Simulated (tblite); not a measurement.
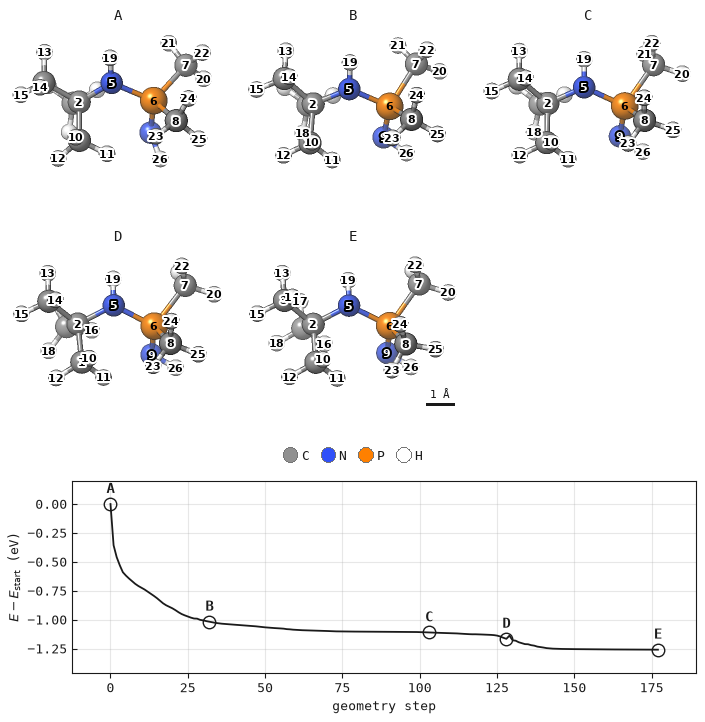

Frames of a relaxation of C6H17N2P, marked on the history of the run. The picture is a ball-and-stick view, seen from a free direction.

All numbers below come from GFN2-xTB geometry optimisation, gas phase in tblite. 

Q: What happens along the run?

A: After 177 geometry steps the energy has fallen by 1.259 eV. An H atom moves most after the best rigid fit: 1.22 Å. Largest moves by element: H 1.22 Å, N 0.30 Å, C 0.29 Å, P 0.23 Å. Some distances before and after: C–N 1.415 → 1.463 Å, C–H 1.126 → 1.086 Å, C–P 1.818 → 1.856 Å, N–P 1.709 → 1.671 Å. Among the angles between lasting bonds that change: N–P–C 112.9° → 99.7°, C–P–N 107.0° → 118.5°, P–N–H 120.3° → 109.4°. Among other motions, groups turn about C–C by about 50°, N–P by about 50°, C–P by about 40°. From step 0 to 32: an H atom moves most (0.64 Å), energy −1.017 eV. From step 32 to 103: an H atom moves most (0.67 Å), energy −0.093 eV. From step 103 to 128: an H atom moves most (0.60 Å), energy −0.055 eV. From step 128 to 177: an H atom moves most (0.49 Å), energy −0.094 eV.

```
step  E − E(0), eV
   0        0.0000
   1       -0.3562
   2       -0.4588
   3       -0.5291
   4       -0.5892
   5       -0.6187
   6       -0.6439
   7       -0.6668
   8       -0.6898
   9       -0.7081
  10       -0.7231
  19       -0.8881
  28       -0.9905
  36       -1.0342
  45       -1.0522
  54       -1.0731
  63       -1.0915
  72       -1.0996
  80       -1.1026
  89       -1.1043
  98       -1.1057
 107       -1.1138
 115       -1.1235
 124       -1.1329
 133       -1.2022
 142       -1.2477
 151       -1.2543
 159       -1.2565
 168       -1.2577
 177       -1.2586
```
